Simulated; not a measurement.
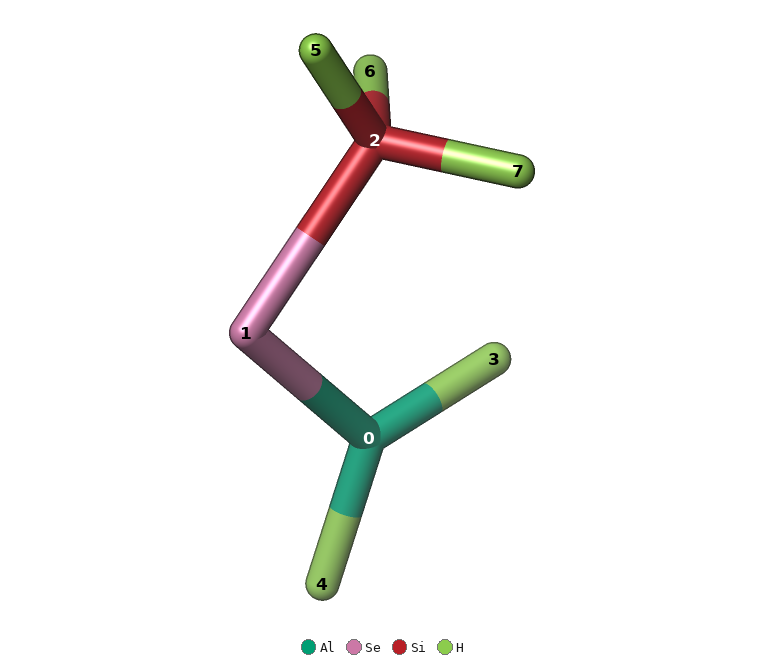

Starting geometry of the run. Atoms are numbered from 0, in the order of the input.

The calculation was set up as follows.

```yaml
crystal:
  periodic: [false, false, false]
  atoms:
    - {symbol: Al, position_ang: [-0.404165, 1.180949, -1.445002]}
    - {symbol: Se, position_ang: [0.886352, -0.715571, -1.166593]}
    - {symbol: Si, position_ang: [0.382171, -0.968490, 1.046922]}
    - {symbol: H, position_ang: [-1.197913, 1.737832, -0.194172]}
    - {symbol: H, position_ang: [-0.434569, 1.838047, -2.880470]}
    - {symbol: H, position_ang: [1.113971, -2.172952, 1.510272]}
    - {symbol: H, position_ang: [-1.075254, -1.168416, 1.241351]}
    - {symbol: H, position_ang: [0.821606, 0.211602, 1.831892]}
basis:
  gaussian: {orbitals: "6-31G*"}
hamiltonian: {xc: {name: revPBE}}
md: {timestep: 2 fs, n_steps: 30, ensemble: nvt_nose_hoover, temperature: 700, initial_velocities: maxwell_boltzmann, seed: 552}
```

Command:

```sh
dft run in.yaml --threads 2 --pin off --events-out ev --progress --plain --max-ram 4352MiB
```

Output (its end):

```
mean field -79889.28443958 eV, -2935.8770522527 hartree, gradient 1.8e-5 eV, S^2 0.000000; 1 other end points of the search recorded, 0 dependent functions left out
the calculation of the forces begins
reference -79889.28449745 eV, -2935.8770543794 hartree; 33, 33 occupied and 50, 50 virtual orbitals, 1006 factors
md step    30: t =    60.00 fs  T =   537.5 K  F+E_penalty+E_count = -79889.28443958 eV  E_kin = 0.416876 eV  conserved = -79888.91862425 eV  (25 SCF iters)
Total energy: -79889.28449745 eV, -2935.8770543794 hartree
Atom 0 at    -0.349270     1.223675    -1.545359 Å, force    -0.855679     0.855882     0.705151 eV/Å
Atom 1 at     0.848669    -0.697134    -1.170894 Å, force     0.469786    -0.768499     0.370393 eV/Å
Atom 2 at     0.426647    -1.059134     1.142907 Å, force    -0.909543    -0.410018    -0.427870 eV/Å
Atom 3 at    -1.256126     1.658709    -0.201937 Å, force     0.358842    -0.035313    -0.731695 eV/Å
Atom 4 at    -0.318060     2.086223    -2.933144 Å, force     0.067416    -0.355265     0.291440 eV/Å
Atom 5 at     1.620232    -1.616561     1.831963 Å, force     0.227732    -0.353961    -0.173292 eV/Å
Atom 6 at    -0.827797    -1.995343     1.360736 Å, force     0.954897     0.698831    -0.177905 eV/Å
Atom 7 at     0.253266     0.250555     1.800201 Å, force    -0.313451     0.368342     0.143778 eV/Å
Dipole moment:    -0.059332     0.034390     0.133466 e Å
```

Self-consistency was reached.

Time and hardware: the run behind this (8 atoms in its input) took 47 s (wall time) on 2 threads of Arm Neoverse V1. The host was shared, and the program was a development build.
